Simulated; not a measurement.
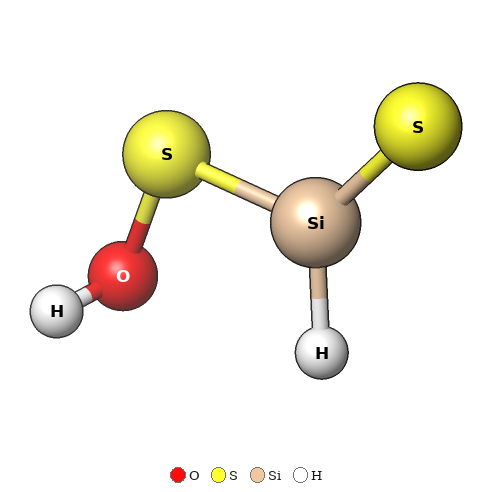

Ball-and-stick drawing of a structure. Every bond is drawn as one stick, whatever its order.

Computed geometry: PBE0-D4/def2-TZVP optimisation. No frequency run is at hand to confirm it as a minimum.

Description:

It has 6 atoms: 2 hydrogen, 1 oxygen, 2 sulfur and 1 silicon (H₂OS₂Si). This geometry has C1 symmetry. Coordination: 1 O bent; 1 S bent; 1 Si trigonal planar.

The parts below concern this one geometry. Atoms keep their numbers from picture to picture.

Electronic properties

No frequency run is at hand to confirm it as a minimum. Method: RKS PBE0-D4/def2-TZVPP.

Computed properties:

- HOMO energy (Kohn–Sham orbital): −7.27 eV
- LUMO energy (Kohn–Sham orbital): −2.11 eV
- HOMO–LUMO gap: 5.16 eV

Dipole moment

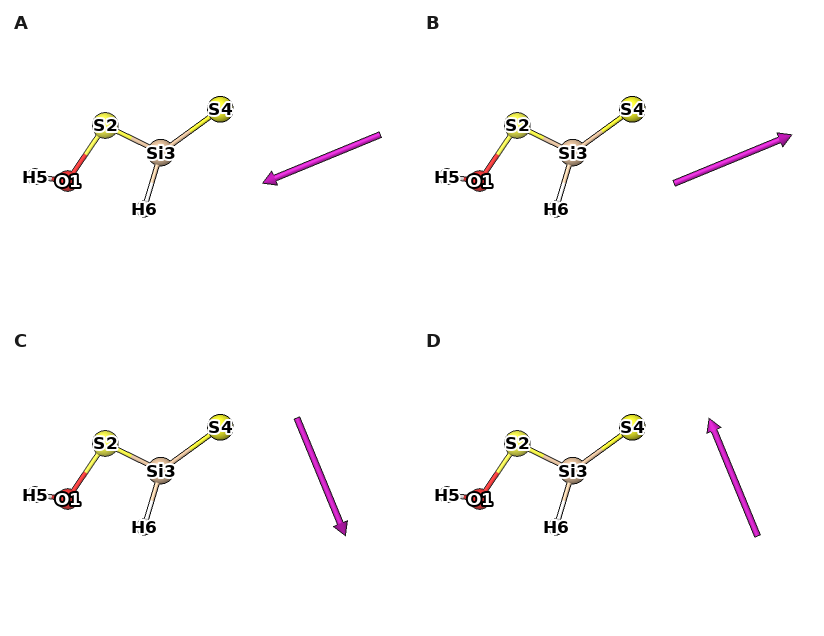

The same molecule four times, each with an arrow. No frequency run is at hand to confirm it as a minimum. Level of theory: RKS PBE0-D4/def2-TZVP.

> Which arrow points along the dipole moment, from the negative to the positive end?

A. The dipole moment is 3.61 D; it points from the side of S4 to the side of H5 (the outermost atoms at the two ends).

Charges

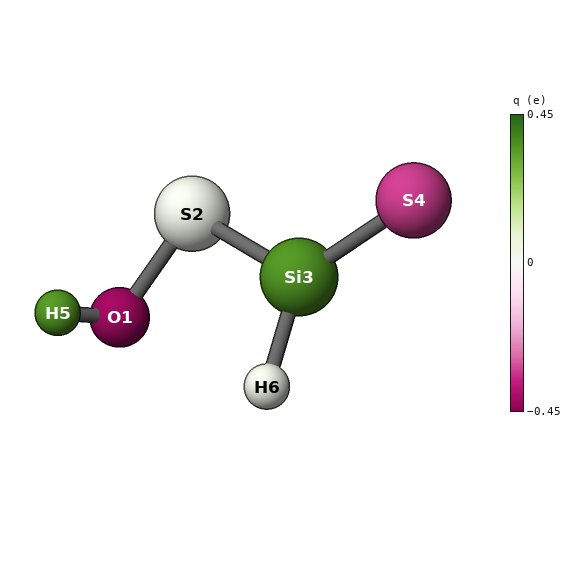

Atoms are coloured by their Mulliken charges. No frequency run is at hand to confirm it as a minimum. Properties computed with RKS PBE0-D4/def2-TZVP.

> Which atom carries the highest charge (most positive or least negative)?

Si3 (0.35 e).

> And the lowest?

O1 (−0.41 e).

Give the Mulliken charges atom by atom.

```csv
atom,value (e)
O1,−0.41
S2,0.02
Si3,0.35
S4,−0.32
H5,0.34
H6,0.03
```

Mulliken values depend strongly on the basis set and can even reverse the polarity of a bond.

Wall-clock times with 6 atoms in the input: PBE0-D4/def2-TZVPP, 3.3 s; PBE0-D4/def2-TZVP, 27 s. They ran on 2 threads of Arm Neoverse V1. Launch command: `dft run in.yaml --threads 2 --pin off --events-out ev --progress --plain --max-ram 4352MiB`. The times give a sense of scale, and aren't a controlled comparison. The hosts were shared with other jobs. The program was a development build.
